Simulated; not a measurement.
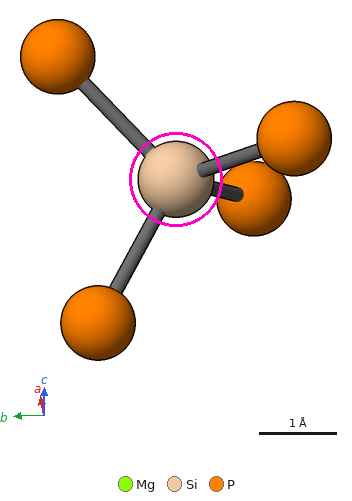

Perfect MgSiP$_{2}$. Style: ball-and-stick. Shown: the atoms within 3.8 Å of one point, from a free direction.

Theory: DFT, PBEsol, PAW, plane waves. Set-up: plane-wave cutoff 420 eV; k-point mesh 1 × 1 × 1; mesh shifted by (0.25, 0.25, 0.25); no spin polarisation. Fermi-Dirac smearing of 0.01 eV. A uniform background neutralises the charged cell. The axes drawn are those of the host's conventional cell.

A silicon atom is replaced by phosphorus at the ringed place, in charge state +1. The supercell has 64 sites, and the atoms are relaxed at the host's cell.

### How do the neighbours respond?

In the host the Si atom has 4 P at 2.25 Å; the P atom ends with 4 P at 2.20 Å. Of the host's atoms, a magnesium atom moves furthest from its site, by 0.07 Å.

The relaxed defect, seen from the same direction:

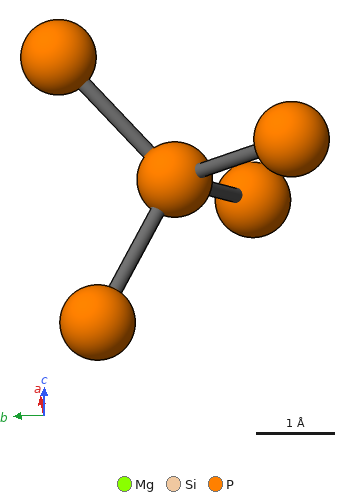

Limits of the set-up: the cell is charged, on a uniform background, and energies carry no finite-size correction.

Run time: the PBEsol relaxation behind this (64 atoms in its input) took 16 s on one NVIDIA H100 GPU, with 2 threads of AMD EPYC 7R13. The machine was shared with other jobs. The program was a development build.
